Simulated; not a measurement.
## Run report: CeC, field-gradient calculation

System: CeC (2 atoms in the cell).
Method: DFT, PBE, PAW with the program's default frozen-core files, scalar-relativistic, no spin polarisation.

It belongs to a series of runs on one base structure; here: no spin polarisation, PAW files. Figures and captions count atoms from 1; the log counts them from 0 in places.

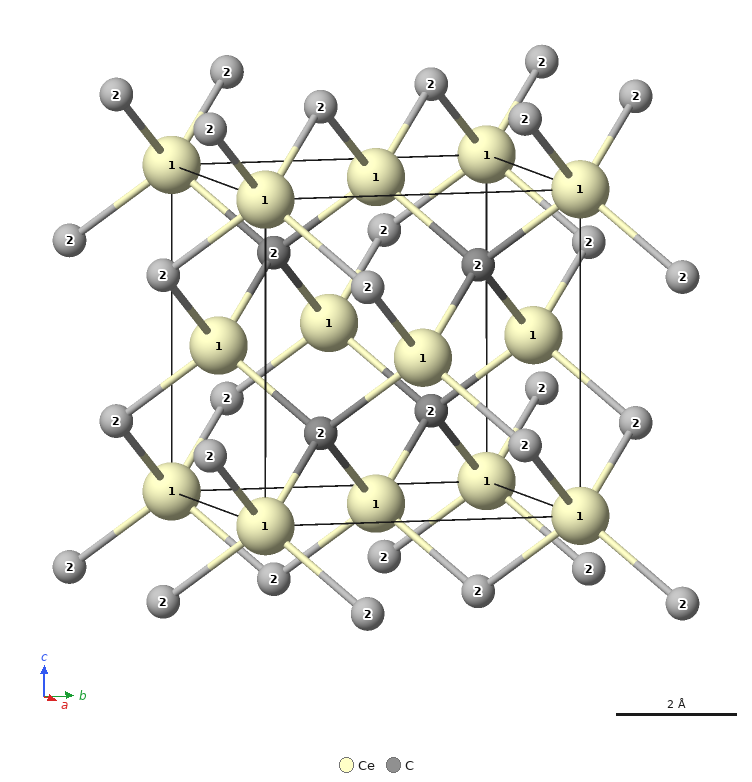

**Figure 1.** The structure (ball-and-stick view of the cell 4 times as large as that of the calculation, set on its symmetry axes, seen slightly off an axis; neighbours outside the cell are drawn fainter; atoms are numbered from 1 in the order of the input).

Input:
```yaml
crystal:
  lattice:
    - [0.0, 2.7447015989, 2.7447015989]
    - [2.7447015989, 0.0, 2.7447015989]
    - [2.7447015989, 2.7447015989, 0.0]
  atoms:
    - { symbol: Ce, position: [0.0, 0.0, 0.0] }
    - { symbol: C, position: [0.25, 0.25, 0.25] }
kpoints:
  mp_grid: { grid: [11, 11, 11] }
scf:
  occupations: { method: fermi_dirac, width: 0.03 }
hamiltonian:
  xc: pbe
  pseudopotentials: { kind: paw }
output:
  forces: true
  stress: true
  eigenvalues: true
  efg: { contact_densities: true }
  write_density: true
  write_potential: true
  elf: true
  volumetric_format: npy
```

Run on 1 thread of an x86-64 CPU, shared host.

Launched with:
```bash
dft run input.yaml --threads 1 --pin off --max-ram 3072MiB --backend cpu --events-out ev --progress --plain --runs-dir out
```

Log:
```
band count auto-derived: 18 (N_el = 16.0; filled up to band 8; 12 by the electrons, moments and atoms)
Ce: output.efg is read without spin–orbit coupling, which moves field gradients at and beside such atoms by some per cent and up to a factor of two; PAW files take it under magnetization.noncollinear and magnetization.spin_orbit
Engine: dft, x86_64-unknown-linux-gnu
Pseudopotentials: kind: paw
Pseudopotential: Ce, paw, valence charge 12, recommended cutoff 420 eV (normal), Ce.paw
Pseudopotential: C, paw, valence charge 4, recommended cutoff 420 eV (normal), C.paw
Functional definition: PBE
  parameter kappa = 0.804
  parameter beta = 0.06672455060314922
  exchange = pbe_x(kappa = kappa, mu = beta*pi^2/3)
  correlation = pbe_c(beta = beta)
Crystal: 2 atoms, lattice volume = 41.354 Å³
Basis set: ecut = 420 eV, 869 PW (Γ), exchange–correlation on 54×54×54 points (8 copies of the dense FFT grid, shifted against one another)
Bands: 18, of which v1, the nominal top of the filled ones, is band 8 counted from 1 (7 counted from 0)
Symmetry: 24 space group operations
Space group: F-43m (ITA 216), of the structure as read, at distance tolerance 3.5e-5 Å
k-points: 56 of 1331 (time reversal used)
Non-local potential: Ce, projectors of the file, l = 0: 3, l = 1: 2, l = 2: 2, l = 3: 3
Non-local potential: C, projectors of the file, l = 0: 2, l = 1: 2, l = 2: 1
PAW form: soft (Blöchl's): semilocal exchange-correlation on the pseudo side does not see the compensation charge
PAW one-centre angular grid: Ce, 590 points (default); XC on 64 Gauss nodes
PAW one-centre angular grid: C, 110 points (default); XC on 64 Gauss nodes
Initial density: superposition of atomic densities (neutral atoms: chi_scale 0, normalization atom), corrected by the library's trained network
Initial wavefunctions: pseudopotential atomic-orbital guess
Functional: x = pbe(κ = 0.804, μ = 0.2195149727645171), c = pbe(β = 0.06672455060314922)
SCF iter   1: F=—  HF=-6826.313193 eV  |F-HF|=—  |Δ(HF+E_count)|=         —  Δρ=6.89e-3  dr2=2.16e-2  ethr=1.77e-3  ⟨swp⟩=6.0  Hψ=5532  notcnv=0
preconditioner: auto → none  [insulator: Δε(μ)=0.189 eV  Ē_g=10.803 eV  σ=0.030 eV  W_gap=0.82  n_scr=14 (ndim 8)  ℏωp=21.6 eV  f_vac=0.004  D(μ)=0.02/eV (n_scr^D=0)  ε∞_Penn≈5.0]
SCF iter   2: F=—  HF=-6826.316186 eV  |F-HF|=—  |Δ(HF+E_count)|=   2.99e-3  Δρ=3.21e-3  dr2=3.90e-3  ethr=1.35e-4  ⟨swp⟩=2.0  Hψ=1904  notcnv=0  defer=56
SCF iter   3: F=—  HF=-6826.318022 eV  |F-HF|=—  |Δ(HF+E_count)|=   1.84e-3  Δρ=4.18e-4  dr2=6.33e-5  ethr=2.43e-5  ⟨swp⟩=2.4  Hψ=1624  notcnv=0  defer=75
SCF iter   4: F=—  HF=-6826.318036 eV  |F-HF|=—  |Δ(HF+E_count)|=   1.48e-5  Δρ=1.59e-4  dr2=1.11e-5  ethr=3.95e-7  ⟨swp⟩=2.3  Hψ=1335  notcnv=0  defer=75
SCF iter   5: F=—  HF=-6826.318039 eV  |F-HF|=—  |Δ(HF+E_count)|=   2.37e-6  Δρ=6.70e-5  dr2=1.69e-6  ethr=6.97e-8  ⟨swp⟩=1.6  Hψ=958  notcnv=0  defer=75
SCF iter   6: F=-6826.318039 eV  HF=-6826.318039 eV  |F-HF|=9.85e-10  |Δ(HF+E_count)|=   2.69e-7  Δρ=8.09e-6  dr2=2.30e-8  ethr=6.25e-10  ⟨swp⟩=11.8  Hψ=6050  notcnv=0
SCF 1 converged in 6 iterations: F = -6826.318039 eV  dr2 = 2.30e-8
  greatest PAW one-centre occupation: 0.983 electrons in one spin orbital (limit 2), on the Ce atom at site 0 (counted from 0), in its partial waves of l = 0
SCF converged after 6 iterations
Free energy (F): -6826.318039 eV
Harris-Foulkes:  -6826.318039 eV  (|F-HF|=9.85e-10)
Internal energy: -6826.317939 eV  (E = F + TS)
E sigma→0 (E₀):  -6826.317989 eV
Entropy (-TS):   -0.000100 eV (-0.050 meV/atom)
Fermi energy:    10.851132 eV
--- Per-component energies (eV) ---
  E_band       = -18.476626
  E_kinetic    = 465.564588
  E_local      = -530.712445  (includes V_loc(G=0)·N_el)
  E_nonlocal   = -26.127098
  E_hartree    = 175.345535
  E_xc         = -274.879970
  E_vxc        = -311.793803  (∫ρ·V_xc dr)
  E_paw        = -5572.384686  (= ΣΔE_a)
  E_vpaw       = 33.902617  (= ΣTr[D̂ρ^β])
  E_aug_tail   = 0.000006  (compensation charges beyond the density's cutoff)
  E_ewald      = -1063.123870
  E_smearing   = -0.000100  (= −TS)
  E_closure    = -0.000000  (closes the sum)
  Σ components = -6826.318039   (vs F -6826.318039, Δ=0.00e0)
--- Forces (eV/Å), atoms counted from 1 ---
  atom   1  Ce    -0.00000000     0.00000000    -0.00000000
  atom   2  C     -0.00000000     0.00000000    -0.00000000
  max |Σ_I F_I| component: 5.37e-16 eV/Å
--- Stress (GPa, compression-positive) ---
        0.044535      -0.000000      -0.000000
        0.000000       0.044535       0.000000
       -0.000000       0.000000       0.044535
  P = ⅓ Tr σ = 0.0445 GPa (0.445 kbar)
--- PAW observables at the nuclei: V_zz in 10²¹ V/m², potentials from the cell's mean, atoms counted from 1 ---
  atom   1  Ce V_zz =    +0.000000   η = 0.0000   by run symmetry: forbidden
            electrostatic potential = -10134.175298 V   contact ρ = 2443419.932263 e/Å³
  atom   2  C  V_zz =    +0.000000   η = 0.0000   by run symmetry: forbidden
            electrostatic potential = -420.871339 V   contact ρ = 871.551874 e/Å³
--- Band table (eV; the first three rows and the last of 56) ---
  k-point 0: bands = ["-23.1029", "-5.4832", "-5.4832", "-5.4832", "2.0792", "8.7941", "8.7941", "8.7941", "10.9043", "11.6306", "11.6306", "11.6306", "11.7852", "11.7852", "11.7852", "14.6566", "14.9572", "14.9572"]
  k-point 1: bands = ["-23.0936", "-5.5998", "-5.4962", "-5.4962", "2.2056", "8.7423", "8.8546", "8.8546", "11.0046", "11.6215", "11.6215", "11.6249", "11.7860", "11.8085", "11.8085", "14.8450", "14.8450", "14.8909"]
  k-point 2: bands = ["-23.0685", "-5.8936", "-5.5310", "-5.5310", "2.5002", "8.7524", "9.0083", "9.0083", "11.1727", "11.6058", "11.6058", "11.6143", "11.7881", "11.8493", "11.8493", "14.6822", "14.6822", "15.4766"]
  k-point 55: bands = ["-22.9451", "-6.5291", "-6.1388", "-5.8890", "3.6088", "9.1454", "9.6298", "10.4914", "11.5076", "11.5425", "11.6036", "11.6143", "11.7631", "12.0441", "12.6320", "13.1139", "14.7818", "16.6508"]
```

File v_z.tsv:
```
# z_ang	v_es[eV]	v_tot[eV]
# format = dft-planar-average/11
# xc	pbe
# density_cutoff_ev	1680
# datasets	Ce=:simpson_from_first_knot:soft	C=:simpson_from_first_knot:soft
# lattice	0.000000000	2.744701599	2.744701599
# lattice	2.744701599	0.000000000	2.744701599
# lattice	2.744701599	2.744701599	0.000000000
# sites	2
# site	58	0.000000000	0.000000000	0.000000000
# site	6	1.372350799	1.372350799	1.372350799
0.000000	-1.779942e0	-1.463750e1
0.143763	-1.871798e0	-1.496489e1
0.287525	-1.806677e0	-1.500635e1
0.431288	-1.646965e0	-1.480568e1
0.575051	-1.279705e0	-1.424345e1
0.718814	-5.903027e-1	-1.322394e1
0.862576	5.305720e-1	-1.164191e1
1.006339	2.167465e0	-9.445579e0
1.150102	4.256047e0	-6.749186e0
1.293865	6.532607e0	-3.850602e0
1.437627	8.686763e0	-1.096751e0
1.581390	1.049984e1	1.293051e0
1.725153	1.180883e1	3.151853e0
1.868916	1.251860e1	4.359791e0
2.012678	1.274834e1	5.018968e0
2.156441	1.262721e1	5.187669e0
2.300204	1.220099e1	4.912577e0
2.443967	1.147079e1	4.282802e0
2.587729	1.038305e1	3.146661e0
2.731492	8.946817e0	1.361510e0
2.875255	7.269116e0	-9.274743e-1
3.019018	5.487338e0	-3.487953e0
3.162780	3.718436e0	-6.106278e0
3.306543	2.060178e0	-8.584770e0
3.450306	6.063226e-1	-1.078077e1
3.594069	-5.550461e-1	-1.256511e1
3.737831	-1.358583e0	-1.385473e1
```

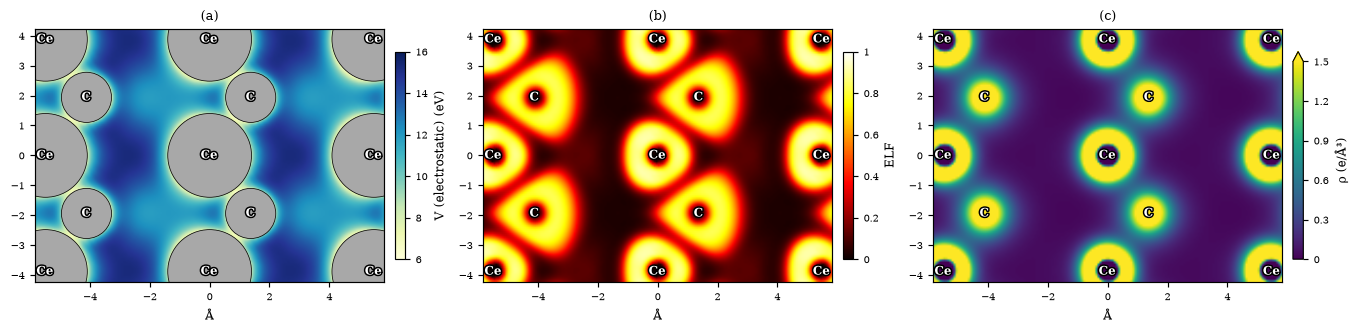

**Figure 2.** (a) electrostatic potential (local pseudopotential plus Hartree) felt by an electron; (b) electron localisation function; (c) valence charge density (pseudo) on the (011) plane of the conventional cell. Grey discs, where drawn, cover atomic cores. The section cuts through Ce and C sites. Ce–C (2.38 Å): the density is about 0.57 e/Å³ at the midpoint; the ELF peaks at about 0.80 in the valence shell of C, 0.7 Å from its nucleus, and drops to about 0.30 between the two atoms. Away from the nuclei the density in this plane falls to 0.03 e/Å³ at its lowest. The strong features right at Ce lie inside the PAW spheres (semicore, d or f shells) and say nothing about bonding. Outside the cores the potential energy rises away from the atoms and is highest about 2.4 Å from the nearest atoms; outside the discs it spans about 9 eV, and its zero is arbitrary. Core electrons are frozen (PAW), so the fields are smoothed inside the atomic spheres.

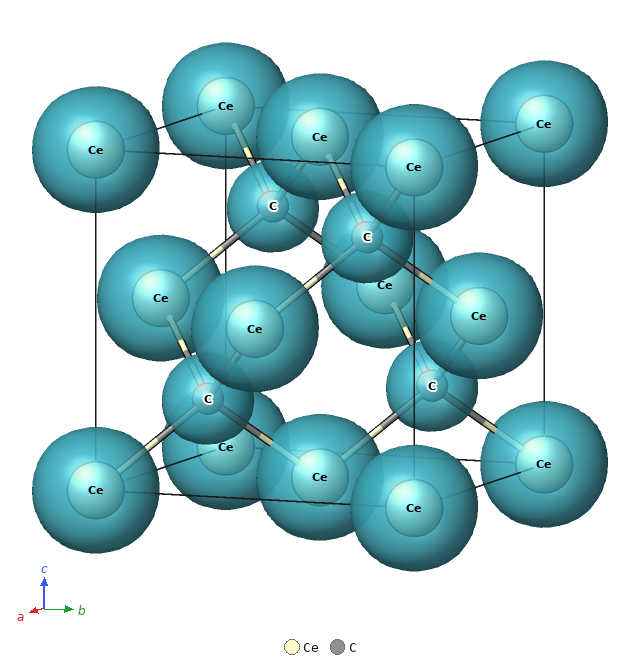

**Figure 3.** Isosurface of the valence pseudo-density at 0.8 e/Å³ (cyan), seen slightly off an axis. Sticks mark near contacts. The outline is the cell set on symmetry axes. At this value the density breaks into separate islands; it holds about 55 % of the electrons treated as valence (semicore included). It is pinched off along the Ce–C (2.38 Å) contacts. On the grid the lowest density along these lines, outside the cores, is 0.52 e/Å³ (Ce–C, 2.38 Å).

Key numbers:

```csv
quantity,value
outcome,converged
space group (tolerance 0.01 Å),F-43m (216)
electrons treated,16
free energy,−6826.3180 eV
Fermi energy,10.851 eV
pressure,0.04 GPa
field gradient V_zz (10²¹ V/m²),zero at all sites
largest force (length of the vector),under 0.001 eV/Å
wall time,6.1 s
peak memory,0.48 GiB
```

Warnings of the run: the field gradients leave out spin–orbit coupling. The f shell of Ce is treated without spin polarisation, U or localised f states, so volume, moduli and energies can differ much from those of the real material.
